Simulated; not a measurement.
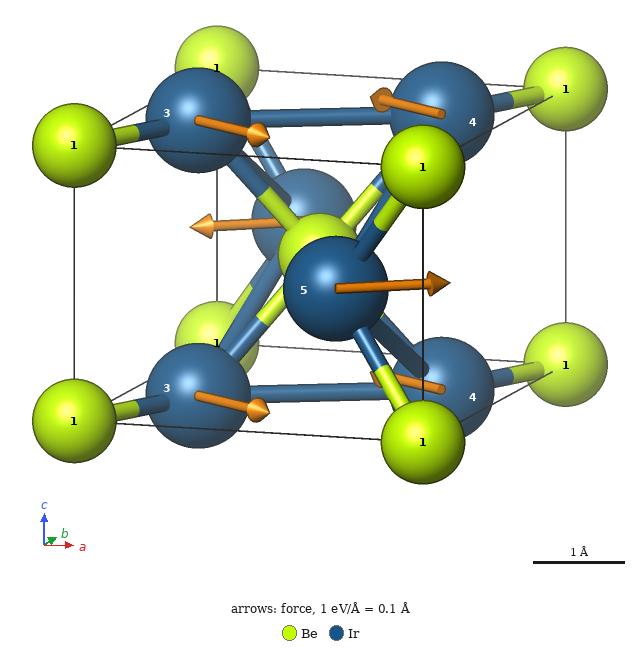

Starting geometry of a crystal of BeIr2 (built on the marcasite_58 type) (coarse preliminary run) with the computed forces as orange arrows. A ball-and-stick model of the cell of the calculation, seen slightly off an axis.

Case: marcasite type (Pnnm, No. 58).

Theory: DFT PBE, scalar-relativistic, plane waves, PAW. Settings: plane-wave cutoff 420 eV; k-point mesh 4 × 4 × 6; occupations gaussian; smearing width 0.1 eV; no spin polarisation; cell and atoms relaxed; force threshold 0.04 eV/Å; at most 70 steps.

Question: What follows when this structure is relaxed?

Answer: It isn't relaxed: the largest force vector, on Ir atoms, is 13.28 eV/Å. The final displacements have little in common with the starting forces (cosine between the two patterns −0.12). Over 17 accepted moves (19 points after the start) the energy falls by 1696 meV per atom. The largest force component goes from 11 to 0.0077 eV/Å. Pressure: 127.02 GPa at the start and 0.08 GPa at the end. At 2 points the geometry stayed and the basis and grid were re-selected for the new cell (energy shift of 51.0 meV per atom at most each time). The largest moves relative to the cell, 0.53 Å, are those of Ir atoms. Be stays in place. Cell: a 4.073 → 5.399 Å (+32.6 %), b 4.971 → 3.896 Å (−21.6 %), c 3.103 → 3.786 Å (+22.0 %). Volume +26.8 %. Among the contacts that change: Be–Ir 3.195 → 2.358 Å, Ir–Ir 2.030 → 2.655 Å, Be–Ir 2.052 → 2.357 Å, Be–Ir 2.064 → 2.338 Å. New near contacts form: Be–Ir (3.19 → 2.36 Å). Among the angles between lasting bonds that change: Ir–Be–Ir 88.1° → 109.3°, Ir–Be–Ir 91.9° → 70.7°, Ir–Be–Ir 97.5° → 108.1°. The space group (tolerance 0.01 Å) goes from Pnnm (No. 58) to Immm (No. 71).

Limits of the set-up: the k-point mesh may be coarse for a cell with partly filled bands.

Time and hardware: the PBE cell relaxation behind this (6 atoms in its input) took 2 min of wall time on one thread of Arm Neoverse V1, with a peak memory of 0.39 GiB. Launch command: `dft run input.yaml --threads 1 --pin off --max-ram 2560MiB --backend cpu --events-out ev --progress --plain --runs-dir out`. The host was shared, so the time is rough. The program was a development build.
